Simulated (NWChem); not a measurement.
Energy and gradient calculation of CHClFNOSi (part 1 of 2)

CHClFNOSi, SMILES O=C=N[SiH](F)Cl, computed with HF/6-31G*, RHF (NWChem 7.3.0).

The geometry comes from this level: PBE0-D4/def2-TZVP.

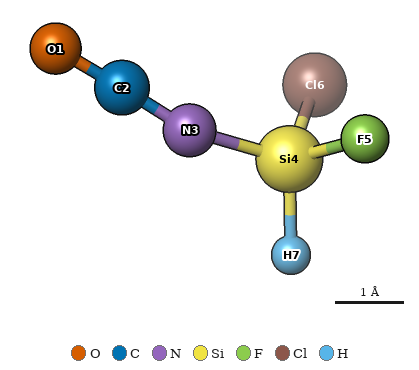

The input geometry (ball-and-stick view, seen at a tilt; atoms are numbered from 1 in the order of the input). Bond lengths as drawn: Cl–Si 2.03 Å, C–N 1.20 Å, C–O 1.16 Å, F–Si 1.58 Å, H–Si 1.47 Å and N–Si 1.69 Å.

**Input file**
```
start sp
memory stack 880 mb heap 220 mb global 1100 mb
geometry units angstrom noautosym nocenter noautoz
 load format xyz sp.xyz
end
basis spherical bse
 * library 6-31G*
end
scf
 thresh 1e-08
 maxiter 80
end
task scf gradient
```

**File sp.xyz**
```
7

O      0.815200    -2.357500     1.658700
C      0.512200    -1.559700     0.874600
N      0.199300    -0.771000     0.028300
Si    -0.274200     0.722000    -0.596700
F      0.917700     1.292700    -1.464400
Cl    -0.652900     2.033600     0.904000
H     -1.456100     0.571700    -1.450200
```

Hardware: 1 thread of Intel Xeon (Sapphire Rapids), 16 GiB of memory available, shared host.

Launched with:
```bash
nwchem sp.nw > sp.out
```

**Output**
```
Northwest Computational Chemistry Package (NWChem) 7.3.0
             --------------------------------------------------------

           Job information
           ---------------

    nwchem branch   = 7.3.0
    use scalapack   = T
    input           = sp.nw
    prefix          = sp.
    data base       = ./sp.db
    status          = startup
    nproc           =        1

           Memory information
           ------------------

    heap     =     28835838 doubles =      220.0 Mbytes
    stack    =    115343355 doubles =      880.0 Mbytes
    global   =    144179200 doubles =     1100.0 Mbytes (distinct from heap & stack)
    total    =    288358393 doubles =     2200.0 Mbytes
    verify   = yes
    hardfail = no

           Directory information
           ---------------------

  0 permanent = .
  0 scratch   = .

                                NWChem Input Module
                                -------------------

 Scaling coordinates for geometry "geometry" by  1.889725989
 (inverse scale =  0.529177249)

                             Geometry "geometry" -> ""
                             -------------------------

 Output coordinates in angstroms (scale by  1.889725989 to convert to a.u.)

  No.       Tag          Charge          X              Y              Z
 ---- ---------------- ---------- -------------- -------------- --------------
    1 O                    8.0000     0.81520000    -2.35750000     1.65870000
    2 C                    6.0000     0.51220000    -1.55970000     0.87460000
    3 N                    7.0000     0.19930000    -0.77100000     0.02830000
    4 Si                  14.0000    -0.27420000     0.72200000    -0.59670000
    5 F                    9.0000     0.91770000     1.29270000    -1.46440000
    6 Cl                  17.0000    -0.65290000     2.03360000     0.90400000
    7 H                    1.0000    -1.45610000     0.57170000    -1.45020000

      Atomic Mass
      -----------

      O                 15.994910
      C                 12.000000
      N                 14.003070
      Si                27.976930
      F                 18.998400
      Cl                34.968850
      H                  1.007825

 Effective nuclear repulsion energy (a.u.)     337.9617860049

            Nuclear Dipole moment (a.u.)
            ----------------------------
        X                 Y               Z
 ---------------- ---------------- ----------------
     5.3951676974    43.9739237543    20.9753915554

            XYZ format geometry
            -------------------
     7
 geometry
 O                     0.81520000    -2.35750000     1.65870000
 C                     0.51220000    -1.55970000     0.87460000
 N                     0.19930000    -0.77100000     0.02830000
 Si                   -0.27420000     0.72200000    -0.59670000
 F                     0.91770000     1.29270000    -1.46440000
 Cl                   -0.65290000     2.03360000     0.90400000
 H                    -1.45610000     0.57170000    -1.45020000

 ==============================================================================
                                internuclear distances
 ------------------------------------------------------------------------------
       center one      |      center two      | atomic units |  angstroms
 ------------------------------------------------------------------------------
    2 C                |   1 O                |     2.19005  |     1.15892
    3 N                |   2 C                |     2.26466  |     1.19841
    4 Si               |   3 N                |     3.18680  |     1.68638
    5 F                |   4 Si               |     2.98746  |     1.58089
    6 Cl               |   4 Si               |     3.83377  |     2.02875
    7 H                |   4 Si               |     2.76955  |     1.46559
 ------------------------------------------------------------------------------
                         number of included internuclear distances:          6
 ==============================================================================

 ==============================================================================
                                 internuclear angles
 ------------------------------------------------------------------------------
        center 1       |       center 2       |       center 3       |  degrees
 ------------------------------------------------------------------------------
    1 O                |   2 C                |   3 N                |   177.57
    2 C                |   3 N                |   4 Si               |   156.59
    3 N                |   4 Si               |   5 F                |   108.14
    3 N                |   4 Si               |   6 Cl               |   110.53
    3 N                |   4 Si               |   7 H                |   110.58
    5 F                |   4 Si               |   6 Cl               |   108.26
    5 F                |   4 Si               |   7 H                |   108.99
    6 Cl               |   4 Si               |   7 H                |   110.28
 ------------------------------------------------------------------------------
                            number of included internuclear angles:          8
 ==============================================================================

 Summary of "ao basis" -> "" (spherical)
 ------------------------------------------------------------------------------
       Tag                 Description            Shells   Functions and Types
 ---------------- ------------------------------  ------  ---------------------
 *                           6-31G*                   on all atoms

                      Basis "ao basis" -> "ao basis" (spherical)
                      -----
  [basis functions not shown]

 Summary of "ao basis" -> "ao basis" (spherical)
 ------------------------------------------------------------------------------
       Tag                 Description            Shells   Functions and Types
 ---------------- ------------------------------  ------  ---------------------
 O                           6-31G*                  6       14   3s2p1d
 C                           6-31G*                  6       14   3s2p1d
 N                           6-31G*                  6       14   3s2p1d
 Si                          6-31G*                  8       18   4s3p1d
 F                           6-31G*                  6       14   3s2p1d
 Cl                          6-31G*                  8       18   4s3p1d
 H                           6-31G*                  2        2   2s

                                 NWChem SCF Module
                                 -----------------

  ao basis        = "ao basis"
  functions       =    94
  atoms           =     7
  closed shells   =    31
  open shells     =     0
  charge          =   0.00
  wavefunction    = RHF
  input vectors   = atomic
  output vectors  = ./sp.movecs
  use symmetry    = F
  symmetry adapt  = F

 Summary of "ao basis" -> "ao basis" (spherical)
 ------------------------------------------------------------------------------
       Tag                 Description            Shells   Functions and Types
 ---------------- ------------------------------  ------  ---------------------
 O                           6-31G*                  6       14   3s2p1d
 C                           6-31G*                  6       14   3s2p1d
 N                           6-31G*                  6       14   3s2p1d
 Si                          6-31G*                  8       18   4s3p1d
 F                           6-31G*                  6       14   3s2p1d
 Cl                          6-31G*                  8       18   4s3p1d
 H                           6-31G*                  2        2   2s

 Forming initial guess at       0.1s

      Superposition of Atomic Density Guess
      -------------------------------------

 Sum of atomic energies:       -1014.84679915

      Non-variational initial energy
      ------------------------------

 Total energy =   -1017.033913
 1-e energy   =   -2075.525079
 2-e energy   =     720.529380
 HOMO         =      -0.388608
 LUMO         =       0.071825

 Starting SCF solution at       0.5s

 ----------------------------------------------
         Quadratically convergent ROHF

 Convergence threshold     :          1.000E-08
 Maximum no. of iterations :           80
 Final Fock-matrix accuracy:          1.000E-10
 ----------------------------------------------

              iter       energy          gnorm     gmax       time
             ----- ------------------- --------- --------- --------
                 1    -1015.6560607088  1.41D+00  2.24D-01      1.5
                 2    -1015.7596850655  3.41D-01  7.57D-02      3.5
                 3    -1015.7698028314  2.90D-02  4.98D-03      5.9
                 4    -1015.7698851316  5.01D-04  1.11D-04      9.7
                 5    -1015.7698851859  1.52D-07  2.19D-08     17.0
                 6    -1015.7698851859  4.45D-10  1.22D-10     22.1

       Final RHF  results
       ------------------

         Total SCF energy =  -1015.769885185856
      One-electron energy =  -2076.507742454625
      Two-electron energy =    722.776071263847
 Nuclear repulsion energy =    337.961786004922

        Time for solution =     21.5s

             Final eigenvalues
             -----------------

              1
    1 -104.8313
    2  -68.8977
    3  -26.3160
    4  -20.6469
    5  -15.6089
    6  -11.4460
    7  -10.5739
    8   -8.0420
    9   -8.0394
   10   -8.0393
   11   -6.2447
   12   -4.3526
   13   -4.3524
   14   -4.3505
   15   -1.6163
   16   -1.4970
   17   -1.2832
   18   -1.1273
   19   -0.8673
   20   -0.7600
   21   -0.7373
   22   -0.7000
   23   -0.6937
   24   -0.6731
   25   -0.6689
   26   -0.6156
   27   -0.5566
   28   -0.5068
   29   -0.4880
   30   -0.4759
   31   -0.4691
   32    0.1350
   33    0.1502
   34    0.1854
   35    0.2083
   36    0.2229
   37    0.2657
   38    0.2879
   39    0.3378
   40    0.3820
   41    0.4434

                       ROHF Final Molecular Orbital Analysis
                       -------------------------------------

 Vector   16  Occ=2.000000D+00  E=-1.496988D+00
              MO Center=  7.2D-01, -2.1D+00,  1.4D+00, r^2= 5.0D-01
   Bfn.  Coefficient  Atom+Function         Bfn.  Coefficient  Atom+Function
  ----- ------------  ---------------      ----- ------------  ---------------
     2      0.423649  1 O  s                  6      0.396678  1 O  s
    16      0.238390  2 C  s                  1     -0.196446  1 O  s

 Vector   17  Occ=2.000000D+00  E=-1.283198D+00
              MO Center=  2.9D-01, -9.8D-01,  3.2D-01, r^2= 7.6D-01
   Bfn.  Coefficient  Atom+Function         Bfn.  Coefficient  Atom+Function
  ----- ------------  ---------------      ----- ------------  ---------------
    34      0.377082  3 N  s                 30      0.373810  3 N  s
    16      0.194819  2 C  s                 29     -0.189628  3 N  s
    19     -0.186587  2 C  pz                18      0.184555  2 C  py

 Vector   18  Occ=2.000000D+00  E=-1.127340D+00
              MO Center= -6.0D-01,  1.9D+00,  7.4D-01, r^2= 1.0D+00
   Bfn.  Coefficient  Atom+Function         Bfn.  Coefficient  Atom+Function
  ----- ------------  ---------------      ----- ------------  ---------------
    80      0.693398  6 Cl s                 76     -0.356170  6 Cl s
    84      0.331291  6 Cl s

 Vector   19  Occ=2.000000D+00  E=-8.673109D-01
              MO Center=  1.4D-01, -1.7D-01, -1.9D-01, r^2= 2.3D+00
   Bfn.  Coefficient  Atom+Function         Bfn.  Coefficient  Atom+Function
  ----- ------------  ---------------      ----- ------------  ---------------
    48      0.354184  4 Si s                 32      0.290022  3 N  py
    34      0.235362  3 N  s                 16     -0.211552  2 C  s
    33     -0.204029  3 N  pz                44     -0.173264  4 Si s
    50     -0.152055  4 Si py

 Vector   20  Occ=2.000000D+00  E=-7.599921D-01
              MO Center=  7.4D-01, -4.7D-01,  1.1D-01, r^2= 6.4D+00
   Bfn.  Coefficient  Atom+Function         Bfn.  Coefficient  Atom+Function
  ----- ------------  ---------------      ----- ------------  ---------------
    63      0.336589  5 F  px                 6      0.253940  1 O  s
     5      0.233890  1 O  pz                 4     -0.231220  1 O  py
    67      0.221825  5 F  px                65     -0.193109  5 F  pz
     2      0.178992  1 O  s                 16     -0.178105  2 C  s
    48     -0.174362  4 Si s
```

Cost: the NWChem run behind this (7 atoms in its input) took 37 s of wall time on one thread of Intel Xeon Platinum 8488C (Sapphire Rapids). The machine was shared, so the time is rough.
